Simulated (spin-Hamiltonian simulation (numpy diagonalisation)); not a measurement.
# VO²⁺: resonance fields against angle

Each point is a computed resonance of the vanadyl ion VO²⁺ at 9.5 GHz for one direction of the field in the zy plane. Spin S = 1/2; g⊥ = 1.9683 and g∥ = 1.9263; A(⁵¹V) = −205, −204 and −529 MHz along x, y and z.

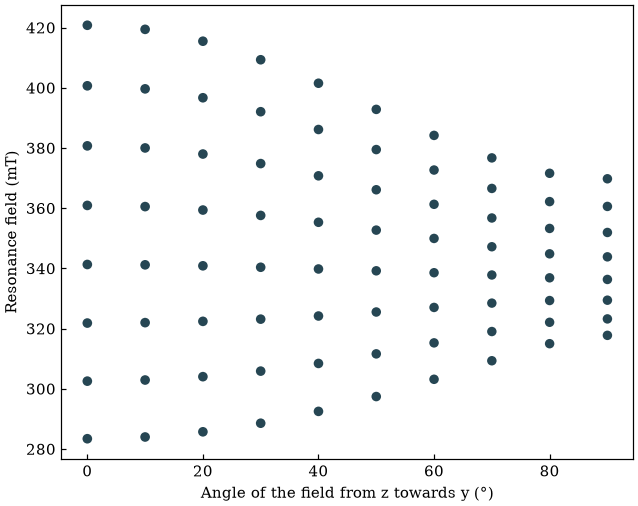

The ⁵¹V nucleus, with spin 7/2, splits the resonance into eight. With the field along z the lines run from 283.4 to 420.8 mT, so |A| = g μ_B ΔB/h = 529 MHz for a mean step of 19.62 mT. With the field along y the lines run from 317.7 to 369.8 mT, so |A| = g μ_B ΔB/h = 205 MHz for a mean step of 7.43 mT.
